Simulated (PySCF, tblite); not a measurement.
# C₄H₁₃FGeSi₂: geometry, infrared bands and NMR shifts, part 2 of 2

tblite 0.8.0 and PySCF 2.14.0. Atoms count from 0. The steps go on from the part before.

**4. NMR shieldings: PBE0/pcSseg-1**

What the job is given:

```
{"job": {"kind": "nmr", "xc": "PBE0", "basis": "pcSseg-1"}, "charge": 0, "multiplicity": 1}
C     -1.344576    -0.758988     1.589749
C     -1.552679     0.081592     0.585315
C     -2.564360    -0.215491    -0.479164
Si    -0.559288     1.676883     0.384511
C      0.571727     1.491502    -1.134592
Ge     1.489146    -0.259639    -1.214334
Si     2.786659    -0.759575     0.652708
F      2.861477    -2.362553     0.783976
H     -1.894398    -1.683429     1.692548
H     -0.622757    -0.554864     2.363227
H     -3.086033    -1.151008    -0.284894
H     -2.072649    -0.285742    -1.450439
H     -3.295377     0.589977    -0.538311
H      0.261326     1.904750     1.582669
H     -1.468516     2.816153     0.180000
H     -0.007881     1.626614    -2.047021
H      1.318637     2.285054    -1.123132
H      0.448989    -1.312372    -1.519659
H      2.308053    -0.254325    -2.496891
H      4.187287    -0.366396     0.543847
H      2.226291    -0.336497     1.929416
```

With the program's defaults for keys left out, this is: GIAO PBE0/pcSseg-1 NMR shielding, non-relativistic, gas phase.

Standard output:

```text
coarse grid: 78400 points
cycle   1  E = -2914.9208113962  dE = -1.907e-01  |g| = 1.063e+00  |ddm| = 4.187e+00
cycle   2  E = -2914.8216103342  dE =  9.920e-02  |g| = 1.279e+00  |ddm| = 1.511e+00
cycle   3  E = -2915.0432697163  dE = -2.217e-01  |g| = 1.695e-01  |ddm| = 1.016e+00
cycle   4  E = -2915.0471663286  dE = -3.897e-03  |g| = 5.803e-02  |ddm| = 1.486e-01
cycle   5  E = -2915.0476012188  dE = -4.349e-04  |g| = 9.559e-03  |ddm| = 4.407e-02
cycle   6  E = -2915.0476189601  dE = -1.774e-05  |g| = 4.674e-03  |ddm| = 1.151e-02
cycle   7  E = -2915.0476242755  dE = -5.315e-06  |g| = 9.593e-04  |ddm| = 4.515e-03
final grid: 163168 points
cycle   8  E = -2915.0476237552  dE =  1.676e-07  |g| = 1.515e-03  |ddm| = 3.402e-03
cycle   9  E = -2915.0476226627  dE =  1.093e-06  |g| = 2.596e-03  |ddm| = 3.521e-03
cycle  10  E = -2915.0476243107  dE = -1.648e-06  |g| = 1.740e-04  |ddm| = 2.194e-03
cycle  11  E = -2915.0476243177  dE = -6.979e-09  |g| = 3.493e-05  |ddm| = 1.704e-04
cycle  12  E = -2915.0476243179  dE = -1.837e-10  |g| = 5.622e-06  |ddm| = 3.320e-05
converged SCF energy = -2915.0476243179

GIAO shielding tensors (ppm)
atom      isotropic    diamagn.    paramagn.     s11        s22        s33       span
  0 C       49.932     254.807    -204.876    -63.758     69.463    144.089    207.847
  1 C       35.988     265.855    -229.868    -80.402      9.579    178.785    259.187
  2 C      160.022     247.558     -87.536    145.422    149.037    185.606     40.184
  3 Si     386.560     882.800    -496.240    357.969    383.281    418.428     60.459
  4 C      200.337     258.060     -57.724    196.745    199.921    204.345      7.600
  5 Ge    1599.996    2760.782   -1160.785   1540.849   1553.662   1705.477    164.628
  6 Si     337.382     877.230    -539.848    247.429    323.298    441.420    193.990
  7 F      429.968     465.941     -35.972    378.656    446.380    464.869     86.213
  8 H       25.531      31.959      -6.429     21.877     25.466     29.250      7.373
  9 H       25.765      33.452      -7.686     21.732     25.261     30.302      8.570
 10 H       29.713      30.239      -0.526     26.257     27.654     35.230      8.973
 11 H       29.690      32.174      -2.485     25.158     31.008     32.902      7.744
 12 H       29.686      28.635       1.051     25.541     27.935     35.583     10.041
 13 H       27.356      31.514      -4.158     24.720     25.208     32.138      7.417
 14 H       27.051      30.135      -3.084     23.757     24.675     32.720      8.963
 15 H       31.533      32.682      -1.149     26.315     28.208     40.076     13.762
 16 H       31.939      31.515       0.424     26.006     28.897     40.914     14.908
 17 H       28.048      33.063      -5.015     21.069     24.693     38.383     17.314
 18 H       27.712      30.240      -2.527     20.785     22.342     40.010     19.225
 19 H       25.938      27.677      -1.740     21.957     24.992     30.864      8.907
 20 H       25.872      29.767      -3.895     22.141     26.248     29.225      7.084
```

Wall time 75 s (1 thread of Arm Neoverse V1, shared host); peak memory 1.1 GiB.

The references, computed at this level on geometries of the same kind, shield at (ppm): ¹H TMS 31.72, ¹³C TMS 186.9, ²⁹Si TMS 349.2, ¹⁹F CFCl3 170.9, ⁷³Ge GeMe4 1331. Their shielding less the atom's gives the shift. The references are single molecules in the gas phase, so shifts against H2O, NH3, PH3, H3PO4 or CFCl3 are not on the usual liquid scales and can be off by tens of ppm. Atoms listed in one row are averaged.

```tsv
atoms	environment	σ (ppm)	δ (ppm)
C1	fully substituted alkene carbon	36.0	150.9
C0	terminal =CH2 carbon	49.9	137.0
C2	allylic methyl carbon	160.0	26.9
C4	sp3 CH2 bonded to Ge and Si	200.3	-13.4
H8	hydrogen on a terminal =CH2 carbon	25.53	6.19
H9	hydrogen on a terminal =CH2 carbon	25.77	5.95
H19, H20	hydrogen on a silicon bonded to F, Ge	25.90	5.81
H13, H14	hydrogen on a silicon bonded to 2 C	27.20	4.51
H17, H18	hydrogen on a germanium bonded to C, Si	27.88	3.84
H10, H11, H12	hydrogen on an allylic methyl carbon	29.70	2.02
H15, H16	hydrogen on an sp3 CH2 bonded to Ge and Si	31.74	-0.02
Si6	silicon bonded to F, Ge, 2 H	337.4	11.8
Si3	silicon bonded to 2 C, 2 H	386.6	-37.4
Ge5	germanium bonded to C, Si, 2 H	1600	-269
F7	fluorine bonded to Si	430.0	-259.0
```

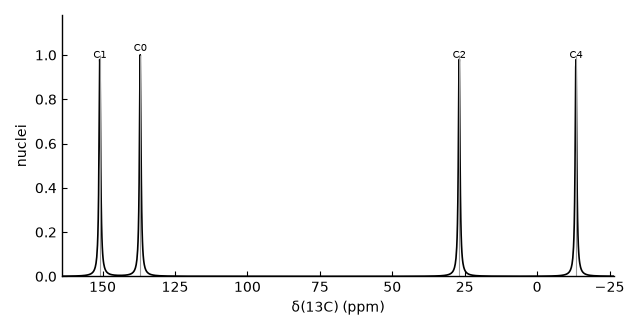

¹³C lines at the computed shifts, without couplings. Lines are broadened to a width of 0.66 ppm (Lorentzian).

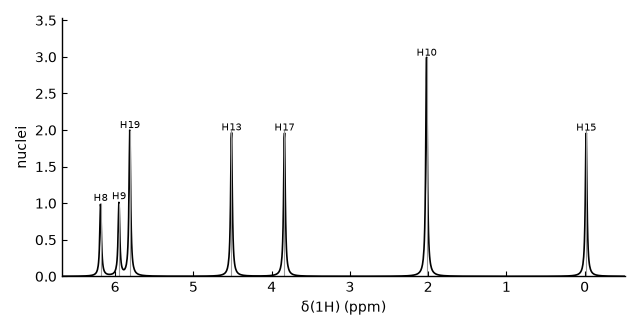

¹H lines at the computed shifts, without couplings. Lines are broadened to a width of 0.02 ppm (Lorentzian).

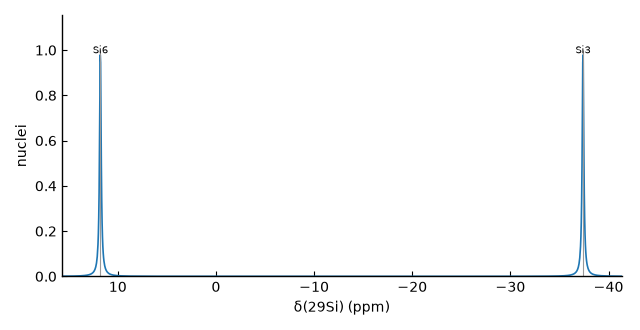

²⁹Si lines at the computed shifts, without couplings. Lines are broadened to a width of 0.20 ppm (Lorentzian).

Charges from the same density, by scheme (e):

```tsv
atoms	Mulliken	IAO	Hirshfeld	ESP fit
C0	-0.08	-0.30	-0.10	-0.56
C1	-0.62	-0.24	-0.08	0.19
C2	-0.18	-0.42	-0.12	-0.54
Si3	0.69	0.74	0.32	0.33
C4	-0.79	-0.78	-0.24	-0.40
Ge5	-0.11	0.31	0.24	0.10
Si6	0.90	0.84	0.34	0.60
F7	-0.43	-0.54	-0.21	-0.32
```

Mulliken charges:

C0 -0.08; C1 -0.62; C2 -0.18; Si3 0.69; C4 -0.79; Ge5 -0.11; Si6 0.90; F7 -0.43; H8 0.11; H9 0.12; H10 0.12; H11 0.13; H12 0.13; H13 -0.07; H14 -0.08; H15 0.17; H16 0.17; H17 0.03; H18 0.02; H19 -0.11; H20 -0.12

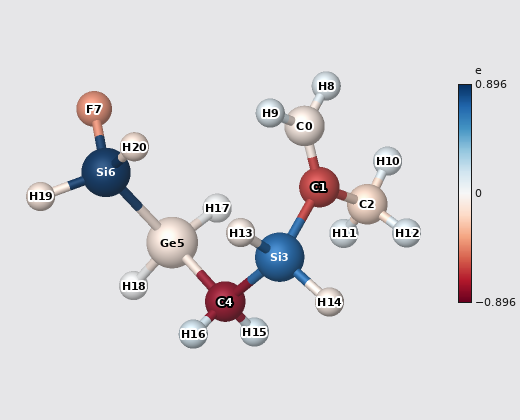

Mulliken charges, as colours on the atoms.

Mayer bond orders: C0–C1 1.97, C1–C2 1.04, C1–Si3 0.85, Si3–C4 0.89, C4–Ge5 0.94, Ge5–Si6 0.88, Si6–F7 0.91.

Orbitals, density, ELF and potential are computed afterwards from the orbital file.

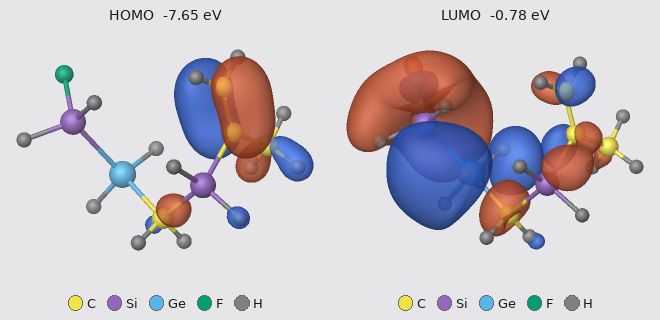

PBE0/pcSseg-1 orbitals near the gap, drawn at the value that encloses 70 % of each; the two colours are the two signs.

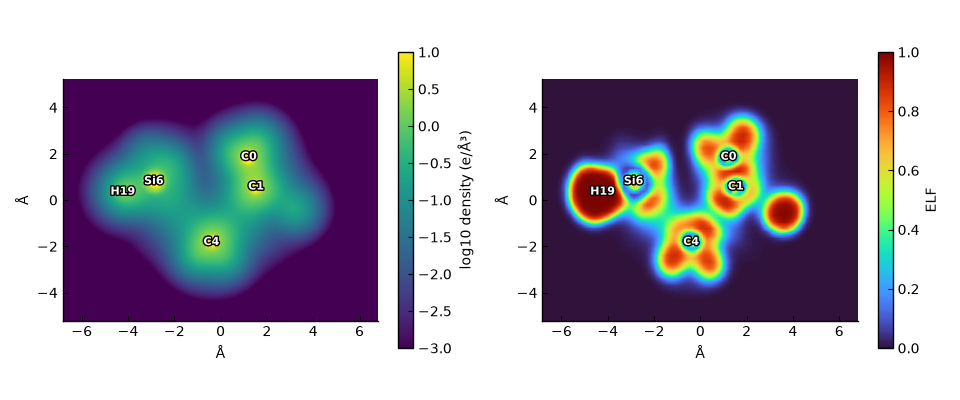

Density (left) and ELF (right) in a plane through or near 5 of the atoms.

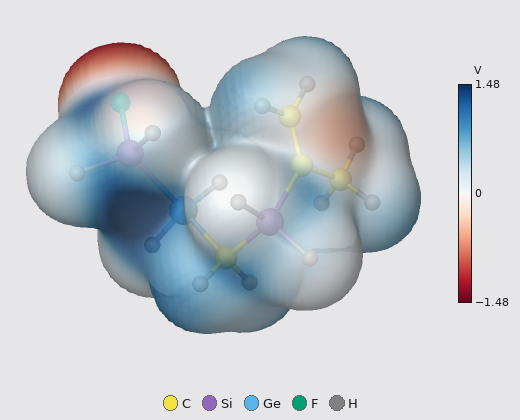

Electrostatic potential on the surface of density 0.002 e/bohr³; red is low, blue high. It runs from -1.14 V near F7 to 1.48 V near Si6.

**5. Summary of results**

What follows sums up all 2 parts.

| quantity | value |
| --- | --- |
| strongest single infrared mode (GFN2-xTB) | 1937 cm⁻¹, 482 km/mol |
| zero-point energy (GFN2-xTB) | 91.3 kcal/mol |
| ¹³C shifts against TMS (PBE0/pcSseg-1) | 150.9, 137.0, 26.9, -13.4 ppm |
| ¹H shifts against TMS (PBE0/pcSseg-1, means over atoms taken as alike) | 6.19, 5.95, 5.81, 4.51, 3.84, 2.02, -0.02 ppm |
| ²⁹Si shifts against TMS (PBE0/pcSseg-1) | 11.8, -37.4 ppm |
| ⁷³Ge shifts against GeMe4 (PBE0/pcSseg-1) | -269 ppm |
| ¹⁹F shifts against CFCl3 (PBE0/pcSseg-1) | -259.0 ppm |
| surface potential, least and greatest | -1.14 V and 1.48 V |

**Reading.** Over 298 steps the energy fell by 0.764 eV; of the close pairs, Si3–C4 changed most, 1.828 to 1.903 Å. The lowest mode is slightly imaginary (17i cm⁻¹), a soft motion within the noise of the Hessian, so the minimum is not strictly shown. The strongest single mode, at 1937 cm⁻¹, moves mainly H17. Unscaled tight-binding wavenumbers are off by several per cent, some by more. Its intensities can rank the bands wrongly. At PBE0/pcSseg-1: Shielding is most anisotropic at C1 (span 259 ppm, paramagnetic term -230 ppm). At PBE0/pcSseg-1, counted by nearest atom on the grid, the HOMO lies on C0, C1 about 35 % each, the LUMO on Si6 22 %; F7 11 %. Spin-orbit coupling is left out, which matters for shieldings and couplings at and beside the heavy atoms.
